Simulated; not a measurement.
# Where B sits on Rh(100)

B atoms on one face of a Rh(100) slab of four planes, one for every nine atoms of the outermost plane. The atoms were relaxed with RPBE. Deeper planes are drawn paler.

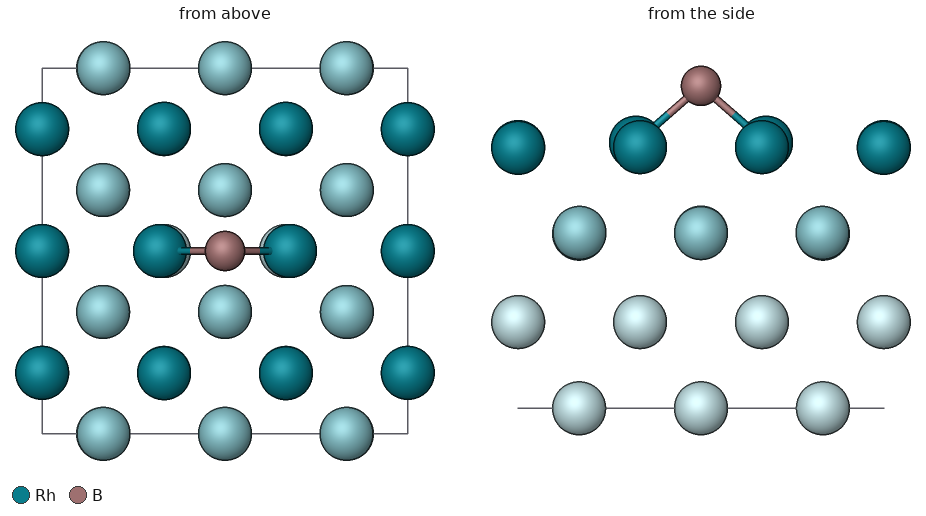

Each B sits on a bridge between two atoms, 1.33 Å above the outermost plane of Rh, with B–Rh distances of 1.90 Å. Whether another site would be lower in energy isn't told by this run.

Run time: 30 min on 4 threads of Arm Neoverse V1, shared host (relaxation of atoms, RPBE, BRh36, 37 atoms, k-mesh 4×4×1, cutoff 420 eV).
